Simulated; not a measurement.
# CH4S2Si: vertical spin-state energies in Python

Which spin state of CH4S2Si lies lowest at this geometry? The task is vertical spin-state energies, for CH4S2Si.

Computed with an electronic-structure code through its Python package. Level of theory: CAM-B3LYP/aug-cc-pVDZ.

**1. The system**

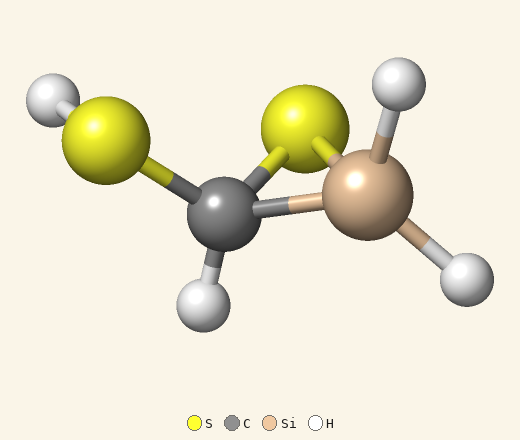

The structure that the script starts from, seen from a chosen angle (sulfur yellow, carbon grey, silicon light orange, hydrogen white).

ch4s2si.xyz, read by the script:

```xyz
8

S     0.10350    1.75180   -0.70240
C    -0.43380    0.39870    0.19130
Si    0.79120   -0.87200    0.50830
S    -0.88080   -0.90220   -0.75400
H    -1.02580    1.86690   -1.52170
H    -1.06460    0.65480    1.03560
H     1.99110   -1.09960   -0.39810
H     0.61110   -1.85560    1.58510
```

**2. The code**

spin.py

```python
"""Vertical spin-state energies of CH4S2Si."""

import warnings

import dft as az

warnings.simplefilter("ignore", az.DeckWarning)

geometry = az.Crystal.molecule_from_extxyz("ch4s2si.xyz")

calc = (
    geometry.calculation()
    .basis(gaussian="aug-cc-pVDZ")
    .functional("cam_b3lyp")
)
found = {}
for unpaired in [0, 2]:
    r = calc.spin("collinear", total=unpaired).run(threads=1).report
    s = unpaired / 2
    found[unpaired] = r["free_energy_ev"]
    print(f"2S+1 = {unpaired + 1}: E = {found[unpaired]:.5f} eV, <S^2> = {abs(r['mean_field']['state']['spin_squared']):.3f} (pure state {s * (s + 1):.2f})")
lowest = min(found, key=found.get)
for unpaired, e in found.items():
    print(f"multiplicity {unpaired + 1}: {23.060548 * (e - found[lowest]):.1f} kcal/mol above the lowest")
```

**3. What the engine is handed**

The package turns the script's settings into the engine's input (first run):

```yaml
crystal:
  periodic: [false, false, false]
  atoms:
    - { symbol: S, position_ang: [0.1035, 1.7518, -0.7024] }
    - { symbol: C, position_ang: [-0.4338, 0.3987, 0.1913] }
    - { symbol: Si, position_ang: [0.7912, -0.872, 0.5083] }
    - { symbol: S, position_ang: [-0.8808, -0.9022, -0.754] }
    - { symbol: H, position_ang: [-1.0258, 1.8669, -1.5217] }
    - { symbol: H, position_ang: [-1.0646, 0.6548, 1.0356] }
    - { symbol: H, position_ang: [1.9911, -1.0996, -0.3981] }
    - { symbol: H, position_ang: [0.6111, -1.8556, 1.5851] }
basis:
  gaussian:
    orbitals: aug-cc-pVDZ
hamiltonian:
  xc: cam_b3lyp
magnetization:
  spin_polarized: true
  initial_magnetization: 0.0
```

**4. Launch**

Launch:

```
python spin.py
```

What it wrote:

```text
2S+1 = 1: E = -30649.29935 eV, <S^2> = 0.000 (pure state 0.00)
2S+1 = 3: E = -30645.14426 eV, <S^2> = 2.008 (pure state 2.00)
multiplicity 1: 0.0 kcal/mol above the lowest
multiplicity 3: 95.8 kcal/mol above the lowest
```

Wall time 78 s (1 thread of Arm Neoverse V1, shared host); peak memory 0.93 GiB.

**5. What changed from run to run**

The engine's inputs for the other runs:

Run 2, against run 1:

```diff
@@ -19 +19 @@
-  initial_magnetization: 0.0
+  initial_magnetization: 2.0
```

**6. What each run gave**

The 2 runs, in the order started:

```tsv
run	2S+1	energy from run 1 (eV)	<S²>	SCF cycles	CPU time (s)
1	1	0.0000	0.00	16	19
2	3	4.1551	2.01	53	58
```

**7. Results**

```
        quantity             value
   runs compared                 2
          lowest  run 1 (2S+1 = 1)
next above it by          4.155 eV
```

In words: In order: multiplicity 1 (+0.00 eV) and multiplicity 3 (+4.16 eV), all at the one geometry. The geometry is a force-field or estimated start, not a minimum of this method, and the basis set is short of its limit. All parts are taken at fixed geometry, without zero-point energy.
